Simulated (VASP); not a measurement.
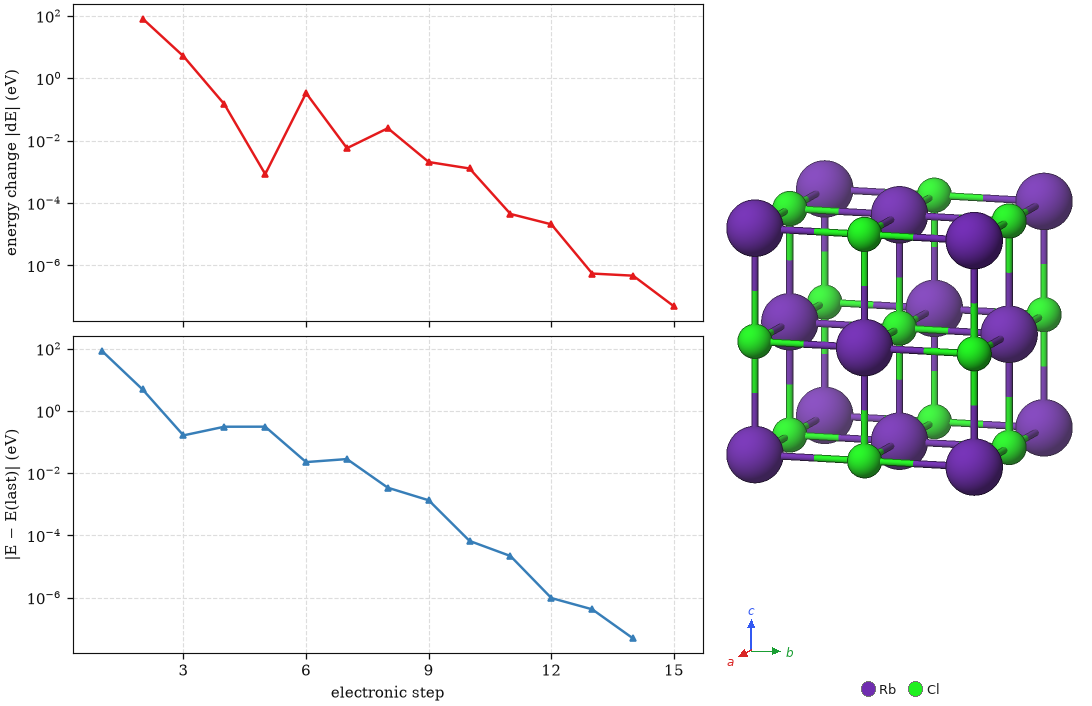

Beside the plot: the structure in its conventional cell.

The plot shows the electronic steps of a calculation: energy change |dE|, distance of the free energy from its last value.

RbCl (2 atoms in the cell), run with VASP.

INCAR
```
ENCUT = 520.000000
EDIFF = 1.00e-07
PREC = Accurate
IBRION = -1
ISIF = 2
NBANDS = 15
NSW = 0
LASPH = .TRUE.
LCHARG = .FALSE.
LWAVE = .FALSE.
LREAL = .FALSE.
ISMEAR = -4
SIGMA = 0.5
GGA = RP
NELM = 70
```

KPOINTS
```
KPOINTS created by Atomic Simulation Environment
0
Gamma
6 6 6
0 0 0
```

POSCAR
```
Rb Cl
 1.0000000000000000
     0.0000000000000000    3.1735803057999998    3.1735803057999998
     3.1735803057999998    0.0000000000000000    3.1735803057999998
     3.1735803057999998    3.1735803057999998    0.0000000000000000
 Rb  Cl
   1   1
Cartesian
  0.0000000000000000  0.0000000000000000  0.0000000000000000
  3.1735803057999998  3.1735803057999998  3.1735803057999998
```

Did the calculation converge?

Answer. It converged, after 15 steps. The energy change falls unevenly and jumps up by a factor of two or more twice on the way down, most sharply at step 6 (by a factor of about 400). The jump at step 6 comes where the charge density, held fixed for the first 5 steps, starts to be updated.

Time and hardware: the VASP run behind this (2 atoms in its input) took 16 s (wall time) on one MPI rank of Intel Xeon Platinum 8488C. Command: `mpirun -np 1 vasp_std`. The host was shared, so the time is rough.
